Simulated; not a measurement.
# Filling a parabolic well with ω = 3.85 hartree*, 35 to 38 electrons, part 2 of 2

a radial solver, non-relativistic spin-polarised Kohn-Sham, LDA (Slater exchange, Perdew-Wang correlation), spherically averaged shells.

## (4) 37 electrons

Next run: add 2p up. Settings:

```ini
kind = parabolic
xc = PW
omega = 3.85  # hartree
z = 0  # e
electrons = 37
background = 0  # e
configuration = 1s2 1p6 1d10 2s2 1f14 2p(up 3, down 0)
```

The program writes no log. Results of the run, from its result record (rounded, main fields):

```text
{
  "status": "converged",
  "energy_total [hartree]": 1068.35109,
  "energy_kinetic [hartree]": 168.4655,
  "energy_external [hartree]": 412.8876,
  "energy_hartree [hartree]": 522.912,
  "energy_xc [hartree]": -35.91403,
  "energy_background [hartree]": 0.0,
  "orbitals [level, occupation, hartree, mean radius in bohr]": [
    ["1s up", 1, 37.8504, 0.788579],
    ["1p up", 3, 39.9145, 1.01397],
    ["1d up", 5, 42.1314, 1.17718],
    ["2s up", 1, 42.3935, 1.05236],
    ["1f up", 7, 44.4978, 1.30589],
    ["2p up", 3, 44.9437, 1.1781],
    ["1s down", 1, 37.9458, 0.796575],
    ["1p down", 3, 39.9709, 1.01811],
    ["1d down", 5, 42.1714, 1.17776],
    ["2s down", 1, 42.4789, 1.04714],
    ["1f down", 7, 44.536, 1.30493]
  ],
  "r2_mean [bohr^2]": 1.505701,
  "mag [bohr magneton]": 3,
  "err": 2.4e-10
}
```

Next run: add 2p down. Changed: configuration = 1s2 1p6 1d10 2s2 1f14 2p(up 2, down 1).

Result:

```text
{
  "status": "converged",
  "energy_total [hartree]": 1068.41219,
  "energy_kinetic [hartree]": 168.4508,
  "energy_external [hartree]": 412.9053,
  "energy_hartree [hartree]": 522.9065,
  "energy_xc [hartree]": -35.85029,
  "energy_background [hartree]": 0.0,
  "orbitals [level, occupation, hartree, mean radius in bohr]": [
    ["1s up", 1, 37.8799, 0.790989],
    ["1p up", 3, 39.9321, 1.01525],
    ["1d up", 5, 42.144, 1.17736],
    ["2s up", 1, 42.4195, 1.05076],
    ["1f up", 7, 44.5098, 1.3056],
    ["2p up", 2, 44.972, 1.17836],
    ["1s down", 1, 37.9115, 0.793631],
    ["1p down", 3, 39.9508, 1.01662],
    ["1d down", 5, 42.1573, 1.17755],
    ["2s down", 1, 42.4478, 1.04903],
    ["1f down", 7, 44.5225, 1.30528],
    ["2p down", 1, 45.0024, 1.17867]
  ],
  "r2_mean [bohr^2]": 1.505765,
  "mag [bohr magneton]": 1,
  "err": 2.7e-10
}
```

Next run: add 1g up. Changed: configuration = 1s2 1p6 1d10 2s2 1f14 2p(up 2, down 0) 1g(up 1, down 0).

Result:

```text
{
  "status": "converged",
  "energy_total [hartree]": 1070.43394,
  "energy_kinetic [hartree]": 170.3222,
  "energy_external [hartree]": 414.2015,
  "energy_hartree [hartree]": 521.8153,
  "energy_xc [hartree]": -35.90516,
  "energy_background [hartree]": 0.0,
  "orbitals [level, occupation, hartree, mean radius in bohr]": [
    ["1s up", 1, 37.7671, 0.780857],
    ["1p up", 3, 39.8698, 1.00917],
    ["1d up", 5, 42.1069, 1.17429],
    ["2s up", 1, 42.333, 1.05235],
    ["1f up", 7, 44.4844, 1.30414],
    ["2p up", 2, 44.8983, 1.17717],
    ["1g up", 1, 47.0003, 1.41252],
    ["1s down", 1, 37.8401, 0.7853],
    ["1p down", 3, 39.9206, 1.01107],
    ["1d down", 5, 42.1503, 1.17398],
    ["2s down", 1, 42.4049, 1.04887],
    ["1f down", 7, 44.5295, 1.30308]
  ],
  "r2_mean [bohr^2]": 1.510492,
  "mag [bohr magneton]": 3,
  "err": 3.2e-10
}
```

Next run: move 2p up to 2p down: the same state as a run above.

Next run: move 1f down to 2p down. Changed: configuration = 1s2 1p6 1d10 2s2 1f(up 7, down 6) 2p(up 3, down 1).

Result:

```text
{
  "status": "converged",
  "energy_total [hartree]": 1068.863,
  "energy_kinetic [hartree]": 168.4708,
  "energy_external [hartree]": 413.0602,
  "energy_hartree [hartree]": 523.1535,
  "energy_xc [hartree]": -35.82144,
  "energy_background [hartree]": 0.0,
  "orbitals [level, occupation, hartree, mean radius in bohr]": [
    ["1s up", 1, 37.9184, 0.798815],
    ["1p up", 3, 39.933, 1.01961],
    ["1d up", 5, 42.127, 1.17954],
    ["2s up", 1, 42.4428, 1.04991],
    ["1f up", 7, 44.4845, 1.3065],
    ["2p up", 3, 44.9823, 1.17874],
    ["1s down", 1, 37.99, 0.802722],
    ["1p down", 3, 39.9861, 1.02151],
    ["1d down", 5, 42.1727, 1.17967],
    ["2s down", 1, 42.5119, 1.0472],
    ["1f down", 6, 44.53, 1.30598],
    ["2p down", 1, 45.0545, 1.17975]
  ],
  "r2_mean [bohr^2]": 1.50633,
  "mag [bohr magneton]": 3,
  "err": 3.4e-10
}
```

| candidate | configuration | above the lowest (hartree*) |
| --- | --- | --- |
| add 2p up | 1s2 1p6 1d10 2s2 1f14 2p(up 3, down 0) | lowest |
| add 2p down | 1s2 1p6 1d10 2s2 1f14 2p(up 2, down 1) | 0.0611 |
| add 1g up | 1s2 1p6 1d10 2s2 1f14 2p(up 2, down 0) 1g(up 1, down 0) | 2.08 |
| move 2p up to 2p down | 1s2 1p6 1d10 2s2 1f14 2p(up 2, down 1) | 0.0611 |
| move 1f down to 2p down | 1s2 1p6 1d10 2s2 1f(up 7, down 6) 2p(up 3, down 1) | 0.512 |

Kept: 1s2 1p6 1d10 2s2 1f14 2p(up 3, down 0).

## (5) 38 electrons

Next run: add 2p down. Settings:

```ini
kind = parabolic
xc = PW
omega = 3.85  # hartree
z = 0  # e
electrons = 38
background = 0  # e
configuration = 1s2 1p6 1d10 2s2 1f14 2p(up 3, down 1)
```

The program writes no log. Results of the run, from its result record (rounded, main fields):

```text
{
  "status": "converged",
  "energy_total [hartree]": 1113.71161,
  "energy_kinetic [hartree]": 172.8797,
  "energy_external [hartree]": 429.4977,
  "energy_hartree [hartree]": 548.2236,
  "energy_xc [hartree]": -36.88934,
  "energy_background [hartree]": 0.0,
  "orbitals [level, occupation, hartree, mean radius in bohr]": [
    ["1s up", 1, 38.6143, 0.800004],
    ["1p up", 3, 40.6222, 1.02279],
    ["1d up", 5, 42.8023, 1.18397],
    ["2s up", 1, 43.1037, 1.05448],
    ["1f up", 7, 45.1421, 1.3116],
    ["2p up", 3, 45.6266, 1.18265],
    ["1s down", 1, 38.6745, 0.805134],
    ["1p down", 3, 40.6583, 1.02542],
    ["1d down", 5, 42.8281, 1.18434],
    ["2s down", 1, 43.1585, 1.05114],
    ["1f down", 7, 45.1668, 1.311],
    ["2p down", 1, 45.6853, 1.18328]
  ],
  "r2_mean [bohr^2]": 1.525056,
  "mag [bohr magneton]": 2,
  "err": 5.7e-10
}
```

Next run: add 1g up. Changed: configuration = 1s2 1p6 1d10 2s2 1f14 2p(up 3, down 0) 1g(up 1, down 0).

Result:

```text
{
  "status": "converged",
  "energy_total [hartree]": 1115.66038,
  "energy_kinetic [hartree]": 174.7507,
  "energy_external [hartree]": 430.7687,
  "energy_hartree [hartree]": 547.1027,
  "energy_xc [hartree]": -36.96165,
  "energy_background [hartree]": 0.0,
  "orbitals [level, occupation, hartree, mean radius in bohr]": [
    ["1s up", 1, 38.504, 0.789775],
    ["1p up", 3, 40.5613, 1.01667],
    ["1d up", 5, 42.7662, 1.18085],
    ["2s up", 1, 43.0183, 1.05609],
    ["1f up", 7, 45.1178, 1.3101],
    ["2p up", 3, 45.5543, 1.18144],
    ["1g up", 1, 47.6111, 1.41806],
    ["1s down", 1, 38.6055, 0.796733],
    ["1p down", 3, 40.6293, 1.01988],
    ["1d down", 5, 42.8218, 1.18077],
    ["2s down", 1, 43.1162, 1.05103],
    ["1f down", 7, 45.1742, 1.30879]
  ],
  "r2_mean [bohr^2]": 1.529569,
  "mag [bohr magneton]": 4,
  "err": 2.5e-10
}
```

Next run: add 1g down. Changed: configuration = 1s2 1p6 1d10 2s2 1f14 2p(up 3, down 0) 1g(up 0, down 1).

Result:

```text
{
  "status": "converged",
  "energy_total [hartree]": 1115.70118,
  "energy_kinetic [hartree]": 174.7482,
  "energy_external [hartree]": 430.7831,
  "energy_hartree [hartree]": 547.091,
  "energy_xc [hartree]": -36.92118,
  "energy_background [hartree]": 0.0,
  "orbitals [level, occupation, hartree, mean radius in bohr]": [
    ["1s up", 1, 38.5095, 0.788668],
    ["1p up", 3, 40.5724, 1.01566],
    ["1d up", 5, 42.7816, 1.18016],
    ["2s up", 1, 43.031, 1.05628],
    ["1f up", 7, 45.1359, 1.30973],
    ["2p up", 3, 45.5666, 1.18177],
    ["1s down", 1, 38.5981, 0.797842],
    ["1p down", 3, 40.6163, 1.02091],
    ["1d down", 5, 42.8046, 1.18153],
    ["2s down", 1, 43.1015, 1.05095],
    ["1f down", 7, 45.1541, 1.30925],
    ["1g down", 1, 47.6507, 1.41695]
  ],
  "r2_mean [bohr^2]": 1.52962,
  "mag [bohr magneton]": 2,
  "err": 2.3e-10
}
```

Next run: move 2p up to 2p down. Changed: configuration = 1s2 1p6 1d10 2s2 1f14 2p(up 2, down 2).

Result:

```text
{
  "status": "converged",
  "energy_total [hartree]": 1113.74094,
  "energy_kinetic [hartree]": 172.8728,
  "energy_external [hartree]": 429.5062,
  "energy_hartree [hartree]": 548.2208,
  "energy_xc [hartree]": -36.85879,
  "energy_background [hartree]": 0.0,
  "orbitals [level, occupation, hartree, mean radius in bohr]": [
    ["1s up", 1, 38.6433, 0.802449],
    ["1p up", 3, 40.6397, 1.02406],
    ["1d up", 5, 42.8148, 1.18415],
    ["2s up", 1, 43.1299, 1.05288],
    ["1f up", 7, 45.1541, 1.31131],
    ["2p up", 2, 45.6549, 1.18293],
    ["1s down", 1, 38.6433, 0.802449],
    ["1p down", 3, 40.6397, 1.02406],
    ["1d down", 5, 42.8148, 1.18415],
    ["2s down", 1, 43.1299, 1.05288],
    ["1f down", 7, 45.1541, 1.31131],
    ["2p down", 2, 45.6549, 1.18293]
  ],
  "r2_mean [bohr^2]": 1.525086,
  "mag [bohr magneton]": 0,
  "err": 6.4e-10
}
```

| candidate | configuration | above the lowest (hartree*) |
| --- | --- | --- |
| add 2p down | 1s2 1p6 1d10 2s2 1f14 2p(up 3, down 1) | lowest |
| add 1g up | 1s2 1p6 1d10 2s2 1f14 2p(up 3, down 0) 1g(up 1, down 0) | 1.95 |
| add 1g down | 1s2 1p6 1d10 2s2 1f14 2p(up 3, down 0) 1g(up 0, down 1) | 1.99 |
| move 2p up to 2p down | 1s2 1p6 1d10 2s2 1f14 2p(up 2, down 2) | 0.0293 |

Lowest: 1s2 1p6 1d10 2s2 1f14 2p(up 3, down 1).

## (6) Trends over these counts

| N | configuration | unpaired | chemical potential (hartree*) | addition energy (hartree*) | rms radius (bohr*) |
| --- | --- | --- | --- | --- | --- |
| 35 | 1s2 1p6 1d10 2s2 1f14 2p(up 1, down 0) | 1 | 43.30 | 0.660 | 1.21 |
| 36 | 1s2 1p6 1d10 2s2 1f14 2p(up 2, down 0) | 2 | 43.96 | 0.659 | 1.22 |
| 37 | 1s2 1p6 1d10 2s2 1f14 2p(up 3, down 0) | 3 | 44.61 | 0.746 | 1.23 |
| 38 | 1s2 1p6 1d10 2s2 1f14 2p(up 3, down 1) | 2 | 45.36 | - | 1.23 |

Chemical potential E(N) - E(N-1); addition energy E(N+1) + E(N-1) - 2E(N).

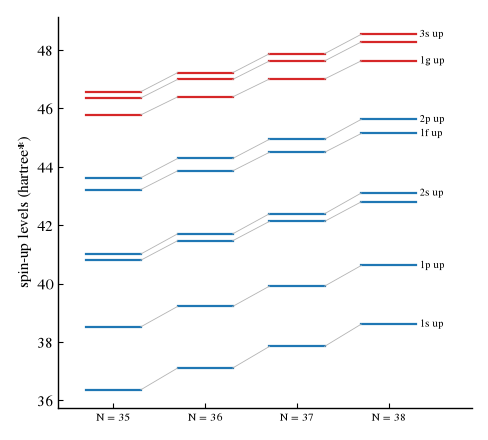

Spin-up levels of the kept configurations; wholly or partly filled blue, empty red.

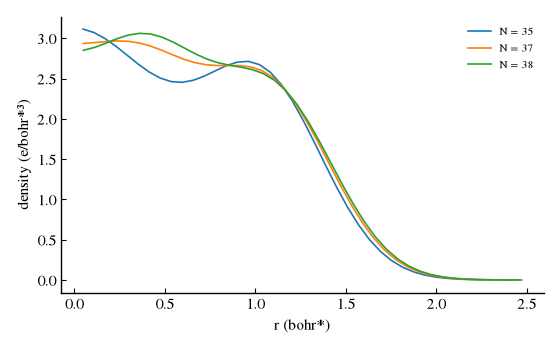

Electron densities along the radius.

## (7) Outcome

The summary covers parts 1 to 2.

| quantity | value |
| --- | --- |
| closed shells at N | none in this range |
| largest addition energy | 0.746 hartree* at N = 37 (of N = 35 to 37) |
| most unpaired electrons | 3 at N = 37 |
| configuration at N = 38 | 1s2 1p6 1d10 2s2 1f14 2p(up 3, down 1) |

What this shows: No closed-shell configuration falls in this range; the second difference peaks at N = 37, where a shell is half full. Among the lowest states kept at each count, up to 3 electrons are unpaired (N = 37), since exchange favours parallel spins. The model keeps every shell spherical, so real clusters and dots, which can deform, may order levels otherwise.
